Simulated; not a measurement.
**Single-point calculation, with input and output: TiO2**

- system: TiO2 (3 atoms in the cell)
- method: DFT PBE0, scalar-relativistic, plane waves, PAW, no spin polarisation

It belongs to a series of runs on one base structure; here: volume × 1.000 of the coarse rest volume.

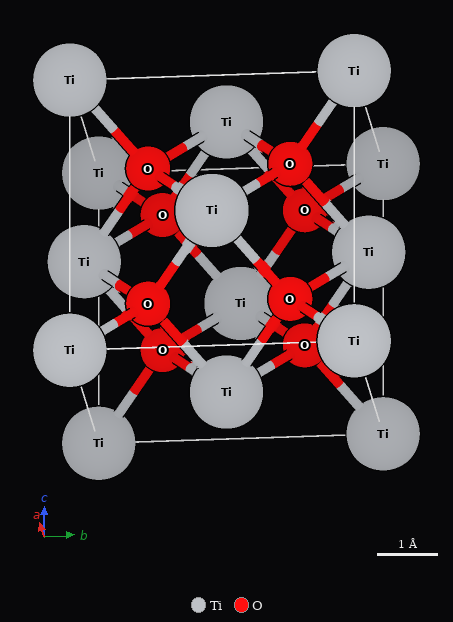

The structure (ball-and-stick view of the cell 4 times as large as that of the calculation, set on its symmetry axes, seen at an oblique angle). Near neighbours in the crystal (not all of them lie inside the picture): Ti has 8 O at 2.07 Å; O has 4 Ti at 2.07 Å.

### The input
```yaml
crystal:
  lattice:
    - [0.0, 2.3855, 2.3855]
    - [2.3855, 0.0, 2.3855]
    - [2.3855, 2.3855, 0.0]
  atoms:
    - { symbol: Ti, position: [0.0, 0.0, 0.0] }
    - { symbol: O, position: [0.25, 0.25, 0.25] }
    - { symbol: O, position: [0.75, 0.75, 0.75] }
basis:
  ecutwfc: 420
kpoints:
  mp_grid: { grid: [6, 6, 6] }
hamiltonian:
  xc: pbe0
scf:
  occupations: { method: gaussian, width: 0.02 }
output:
  forces: true
  stress: true
  eigenvalues: true
  write_density: true
  write_potential: true
  elf: true
  volumetric_format: npy
```

Run as:
```bash
dft run input.yaml --threads 4 --pin off --max-ram 12288MiB --backend cpu --events-out ev --progress --plain --runs-dir out
```

### The program's output
```
Warning: output.stress: scf.convergence.dr2_threshold = 1e-7 eV (the SCF's general default) is looser than the 3e-10 eV advised for a printed stress (1e-10 eV for each atom of the cell: 3). What an SCF threshold leaves in a stress goes as its square root, and in the free energy as the threshold itself, and one threshold admits the most on a small cell: of the crystals measured, under no hybrid functional and no lock of the moments, on runs that ended without the residual-converged pass, on stresses that held no estimate of that error, the worst erred by over 100 MPa in a component at 1e-7 eV an atom and by under 5 at 1e-10. Set scf.convergence.dr2_threshold to 3e-10 eV or tighter. The threshold is an SCF's pass mark: one that does not reach it within its budget of iterations ends unconverged, or closes short of it on a stop that the run arms, and scf.convergence.dr2_threshold's page says what that costs each kind of run
Warning: output.stress: scf.exx.energy_threshold = 1e-6 eV is looser than the 3e-8 eV advised for a stress under a hybrid functional (1e-8 eV for each atom of the cell: 3). Every SCF of the exchange loop can meet its threshold on dr2 while the loop round them stops early: no threshold on dr2 bounds what that leaves in the stress. Set scf.exx.energy_threshold to 3e-8 eV or tighter. The threshold is the loop's pass mark: a loop that does not reach it within its budget of cycles ends unconverged, and scf.exx.energy_threshold's page has the law
Engine: dft, aarch64-unknown-linux-gnu
Pseudopotentials: kind: paw
Pseudopotential: Ti, paw, valence charge 12, recommended cutoff 420 eV (normal), Ti.paw
Pseudopotential: O, paw, valence charge 6, recommended cutoff 420 eV (normal), O.paw
Functional definition: PBE0
  parameter a = 0.25
  parameter kappa = 0.804
  parameter beta = 0.06672455060314922
  exchange = (1 - a)*pbe_x(kappa = kappa, mu = beta*pi^2/3) + a*exact_x
  correlation = pbe_c(beta = beta)
Crystal: 3 atoms, lattice volume = 27.150 Å³
Basis set: ecut = 420 eV, 531 PW (Γ), exchange–correlation on 48×48×48 points (8 copies of the dense FFT grid, shifted against one another)
Bands: 16, of which v1, the nominal top of the filled ones, is band 12 counted from 1 (11 counted from 0)
Symmetry: 48 space group operations
Space group: Fm-3m (ITA 225), of the structure as read, at distance tolerance 3.0e-5 Å
k-points: 16 of 216
Non-local potential: Ti, projectors of the file, l = 0: 3, l = 1: 2, l = 2: 3, l = 3: 1
Non-local potential: O, projectors of the file, l = 0: 2, l = 1: 2, l = 2: 1
PAW form: soft (Blöchl's): semilocal exchange-correlation on the pseudo side does not see the compensation charge
PAW frozen core: Ti, regenerated for the run's functional, and the local potential with it (the file was generated under x = pbe(κ = 0.804, μ = 0.2195149727645171), c = pbe(β = 0.06672455060314922))
PAW frozen core: O, regenerated for the run's functional, and the local potential with it (the file was generated under x = pbe(κ = 0.804, μ = 0.2195149727645171), c = pbe(β = 0.06672455060314922))
PAW one-centre angular grid: Ti, 590 points (default); XC on 64 Gauss nodes
PAW one-centre angular grid: O, 110 points (default); XC on 64 Gauss nodes
Initial density: superposition of atomic densities (neutral atoms: chi_scale 0, normalization atom), corrected by the library's trained network
Initial wavefunctions: pseudopotential atomic-orbital guess
Functional: x = pbe(κ = 0.804, μ = 0.2195149727645171), c = pbe(β = 0.06672455060314922), warm-up for x = 0.75 pbe(κ = 0.804, μ = 0.2195149727645171) + 0.25 exact, c = pbe(β = 0.06672455060314922)
SCF iter   1: F=—  HF=-3637.804817 eV  |F-HF|=—  |Δ(HF+E_count)|=         —  Δρ=4.02e-3  dr2=2.28e-3  ethr=1.77e-3  ⟨swp⟩=5.0  Hψ=1020  notcnv=0
preconditioner: auto → none  [insulator: Δε(μ)=1.186 eV  Ē_g=10.086 eV  σ=0.020 eV  W_gap=1.00  n_scr=14 (ndim 8)  ℏωp=28.5 eV  f_vac=0.023  D(μ)=0.00/eV (n_scr^D=0)]
SCF iter   2: F=—  HF=-3637.806659 eV  |F-HF|=—  |Δ(HF+E_count)|=   1.84e-3  Δρ=4.44e-3  dr2=4.66e-3  ethr=9.50e-6  ⟨swp⟩=4.3  Hψ=786  notcnv=0
SCF iter   3: F=—  HF=-3637.806096 eV  |F-HF|=—  |Δ(HF+E_count)|=   5.63e-4  Δρ=1.68e-3  dr2=4.60e-4  ethr=9.50e-6  ⟨swp⟩=4.3  Hψ=674  notcnv=0
iter 4 solved again at ethr=1.32e-7 eV; its pass at ethr=1.92e-6 eV (dr2=3.16e-5 eV) is discarded
SCF iter   4: F=-3637.806281 eV  HF=-3637.806286 eV  |F-HF|=4.74e-6  |Δ(HF+E_count)|=   1.90e-4  Δρ=3.36e-4  dr2=2.00e-5  ethr=1.32e-7  ⟨swp⟩=3.2  Hψ=1005  notcnv=0
eigensolver tolerance schedule: the retry pair's looser diagonalisation over-reported the residual by 0.57 of it (diagonalisation noise at 0.64 of the residual, at the tolerance the schedule requests for it); recorded, not acted on — ethr = c·dr2/N_el stays at c = 1.0e-1
SCF 1 stopped early in 4 iterations: F = -3637.806281 eV  dr2 = 2.00e-5
  greatest PAW one-centre occupation: 0.999 electrons in one spin orbital (limit 2), on the Ti atom at site 0 (counted from 0), in its partial waves of l = 0
Initial density: handed on by an earlier stage of this run
Initial wavefunctions: those handed on with the density
Functional: x = 0.75 pbe(κ = 0.804, μ = 0.2195149727645171) + 0.25 exact, c = pbe(β = 0.06672455060314922)
Frozen-core exchange: fock
SCF iter   1: F=—  HF=-3637.590420 eV  |F-HF|=—  |Δ(HF+E_count)|=         —  Δρ=4.09e-2  dr2=6.18e-1  ethr=8.35e-7  ⟨swp⟩=7.0  Hψ=1288  notcnv=0
preconditioner: auto → none  [insulator: Δε(μ)=4.265 eV  Ē_g=13.868 eV  σ=0.020 eV  W_gap=1.00  n_scr=14 (ndim 8)  ℏωp=28.5 eV  f_vac=0.023  D(μ)=0.00/eV (n_scr^D=0)]
SCF iter   2: F=—  HF=-3637.526540 eV  |F-HF|=—  |Δ(HF+E_count)|=   6.39e-2  Δρ=4.23e-2  dr2=4.79e-1  ethr=8.35e-7  ⟨swp⟩=6.6  Hψ=1181  notcnv=0
SCF iter   3: F=—  HF=-3637.427194 eV  |F-HF|=—  |Δ(HF+E_count)|=   9.93e-2  Δρ=5.30e-3  dr2=1.23e-2  ethr=8.35e-7  ⟨swp⟩=6.3  Hψ=1139  notcnv=0
SCF iter   4: F=—  HF=-3637.456955 eV  |F-HF|=—  |Δ(HF+E_count)|=   2.98e-2  Δρ=4.90e-3  dr2=9.29e-3  ethr=8.35e-7  ⟨swp⟩=5.1  Hψ=955  notcnv=0
SCF iter   5: F=—  HF=-3637.454646 eV  |F-HF|=—  |Δ(HF+E_count)|=   2.31e-3  Δρ=8.11e-4  dr2=1.14e-4  ethr=8.35e-7  ⟨swp⟩=5.0  Hψ=859  notcnv=0
SCF iter   6: F=—  HF=-3637.455224 eV  |F-HF|=—  |Δ(HF+E_count)|=   5.77e-4  Δρ=3.76e-4  dr2=4.52e-5  ethr=2.38e-7  ⟨swp⟩=4.9  Hψ=701  notcnv=0
SCF iter   7: F=-3637.455207 eV  HF=-3637.455213 eV  |F-HF|=5.47e-6  |Δ(HF+E_count)|=   1.08e-5  Δρ=6.72e-5  dr2=3.21e-6  ethr=1.81e-7  ⟨swp⟩=3.0  Hψ=467  notcnv=0
SCF 2 stopped early in 7 iterations: F = -3637.455207 eV  dr2 = 3.21e-6
hybrid outer 1: dexx = +3.583e-2 eV, tail = 8.68e-5 eV
Frozen-core exchange: fock
SCF iter   1: F=—  HF=-3637.454725 eV  |F-HF|=—  |Δ(HF+E_count)|=         —  Δρ=2.63e-4  dr2=1.82e-5  ethr=1.81e-6  ⟨swp⟩=4.0  Hψ=634  notcnv=0
preconditioner: auto → none  [insulator: Δε(μ)=3.375 eV  Ē_g=13.065 eV  σ=0.020 eV  W_gap=1.00  n_scr=14 (ndim 8)  ℏωp=28.5 eV  f_vac=0.027  D(μ)=0.00/eV (n_scr^D=0)]
SCF iter   2: F=—  HF=-3637.454721 eV  |F-HF|=—  |Δ(HF+E_count)|=   3.89e-6  Δρ=3.31e-5  dr2=4.61e-7  ethr=7.18e-8  ⟨swp⟩=3.6  Hψ=517  notcnv=0
SCF iter   3: F=—  HF=-3637.454724 eV  |F-HF|=—  |Δ(HF+E_count)|=   3.13e-6  Δρ=1.31e-5  dr2=4.67e-8  ethr=3.28e-10  ⟨swp⟩=5.0  Hψ=888  notcnv=0
SCF iter   4: F=—  HF=-3637.454724 eV  |F-HF|=—  |Δ(HF+E_count)|=   1.44e-8  Δρ=3.93e-6  dr2=2.69e-8  ethr=1.49e-10  ⟨swp⟩=4.1  Hψ=580  notcnv=0
SCF iter   5: F=-3637.454724 eV  HF=-3637.454724 eV  |F-HF|=2.75e-9  |Δ(HF+E_count)|=   1.55e-7  Δρ=3.14e-6  dr2=6.43e-9  ethr=1.54e-11  ⟨swp⟩=5.0  Hψ=776  notcnv=0
SCF 3 converged in 5 iterations: F = -3637.454724 eV  dr2 = 6.43e-9
  Residual-converged pass: ⟨swp⟩=2.1  Hψ=426  notcnv=0  max |occ|·‖R‖ = 2.2e-6 eV (tolerance 2.4e-6 eV)  dr2=6.43e-9  dr2_onsite=3.41e-10  max |Δocc| = 0.0e0
```

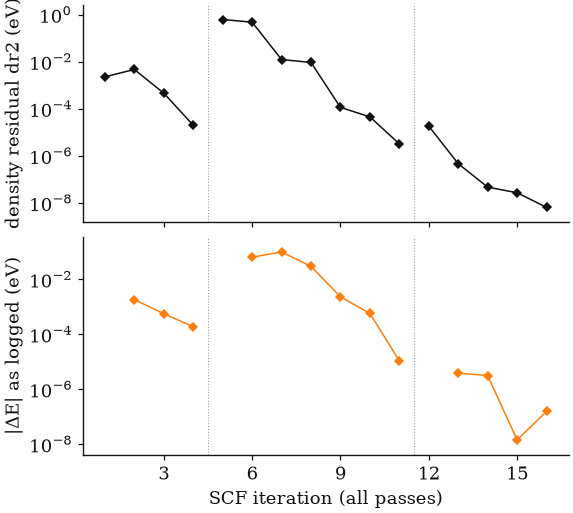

Convergence of the self-consistent field: density residual dr2 and size of the energy change against the SCF iteration. The run starts with a semilocal functional; after that each stretch between dotted lines is one SCF of the hybrid functional between two exact rebuilds of the exchange operator by the outer loop. Early passes are stopped at a loose threshold. The passes take 4, 7 and 5 iterations.

```
hybrid outer 2: dexx = +4.260e-6 eV, tail = 5.88e-8 eV, Δε = 5.79e-3 eV (about 1.65e-4 eV left of the loop's levels)
hybrid SCF converged: 2 outer / 12 inner (+4 warm-up), last move |dexx| = 4.26e-6 eV, tail = 5.88e-8 eV
Stability not checked: this state was not tested for a lower state beside it, because the functional holds exact exchange (a hybrid, or Hartree-Fock), whose exchange loop this test does not read (fock_operator; see scf.lower_state_search)
Free energy (F): -3637.454725 eV
Frozen-core exchange: fock
Harris-Foulkes:  -3637.454725 eV  (|F-HF|=2.74e-9)
Internal energy: -3637.454725 eV  (E = F + TS)
E sigma→0 (E₀):  -3637.454725 eV
Fermi energy:    13.033236 eV
--- Per-component energies (eV) ---
  E_band       = -199.872899
  E_kinetic    = 627.234577
  E_local      = -1268.637089  (includes V_loc(G=0)·N_el)
  E_nonlocal   = 93.305340
  E_hartree    = 479.617625
  E_xc         = -191.689458
  E_vxc        = -242.782127  (∫ρ·V_xc dr)
  E_exx        = -88.657374  (= α·E_x^exact, valence–valence)
  E_paw        = -1326.990171  (= ΣΔE_a)
  E_vpaw       = -190.920274  (= ΣTr[D̂ρ^β])
  E_aug_tail   = 0.005054  (compensation charges beyond the density's cutoff)
  E_ewald      = -1961.425080
  E_core_change = -0.218148  (= ΣΔE_core)
  E_smearing   = -0.000000  (= −TS)
  E_closure    = -0.000000  (closes the sum)
  Σ components = -3637.454725   (vs F -3637.454725, Δ=0.00e0)
--- Forces (eV/Å), atoms counted from 1 ---
  atom   1  Ti    -0.00000000     0.00000000    -0.00000000
  atom   2  O     -0.00000000     0.00000000     0.00000000
  atom   3  O     -0.00000000    -0.00000000     0.00000000
  max |Σ_I F_I| component: 2.78e-17 eV/Å
--- Stress (GPa, compression-positive) ---
       -0.009250      -0.000000      -0.000000
       -0.000000      -0.009250      -0.000000
       -0.000000       0.000000      -0.009250
  P = ⅓ Tr σ = -0.0092 GPa (-0.092 kbar)
--- Band table (eV; the first three rows and the last of 16) ---
  k-point 0: bands = ["-50.8993", "-25.3091", "-25.3091", "-25.3091", "-10.4747", "-6.2642", "4.5299", "4.5299", "4.5299", "10.3222", "10.3222", "10.3222", "14.7181", "14.7181", "19.1868", "19.1868"]
  k-point 1: bands = ["-50.8927", "-25.3875", "-25.3190", "-25.3190", "-10.1168", "-6.6742", "4.8091", "4.8091", "5.3283", "9.5325", "9.6756", "9.6756", "15.1667", "15.1667", "18.2646", "18.9215"]
  k-point 2: bands = ["-50.8794", "-25.5390", "-25.3389", "-25.3389", "-9.3053", "-7.4445", "5.4258", "5.4258", "6.8249", "8.1870", "8.7697", "8.7697", "15.3075", "15.3075", "16.8222", "18.7293"]
  k-point 15: bands = ["-50.8639", "-25.5693", "-25.4602", "-25.4051", "-8.2007", "-8.0713", "3.8515", "5.2510", "6.7844", "8.2180", "9.0374", "11.1417", "15.6131", "15.8405", "16.5649", "17.1839"]
```

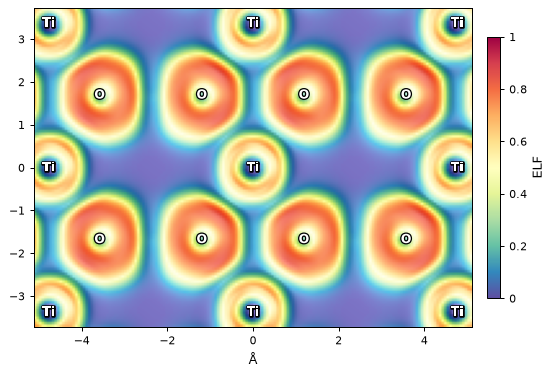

Electron localisation function on the (011) plane of the conventional cell. Ti–O (2.07 Å): the ELF is about 0.25 at the midpoint. The strong features right at Ti lie inside the PAW spheres (semicore, d or f shells) and say nothing about bonding. Core electrons are frozen (PAW), so the fields are smoothed inside the atomic spheres.

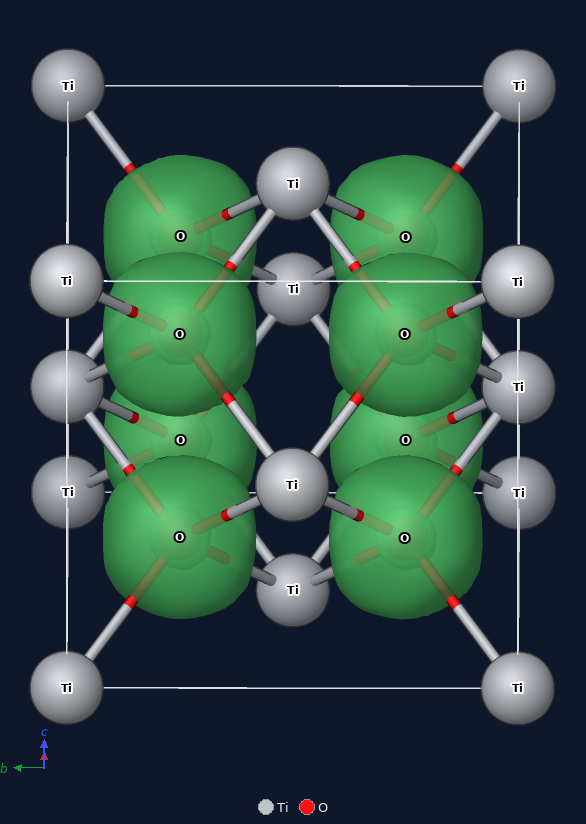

Isosurface of the electron localisation function at 0.65 (green), seen at an oblique angle. Core shells and regions of very low density are left out. Sticks mark near contacts. The outline is the cell set on symmetry axes. Along the contacts the grid gives the following. Ti–O (2.07 Å): the ELF is about 0.20 at the midpoint.

### Key numbers

| quantity | value |
| --- | --- |
| outcome | converged |
| space group (tolerance 0.01 Å) | Fm-3m (225) |
| electrons treated | 24 |
| free energy | −3637.4547 eV |
| Fermi energy | 13.033 eV |
| gap on the k-point mesh | 3.37 eV |
| pressure | −0.01 GPa |
| largest force (length of the vector) | under 0.001 eV/Å |
| hardware | 4 threads of Arm Neoverse V2, 24 GiB of memory available, shared host |
| wall time | 6.1 s (CPU time 20 s) |
| peak memory | 0.85 GiB |

### Notes

The program warns: the exchange loop's threshold is looser than advised for the stress; the SCF threshold is looser than advised for the printed stress.
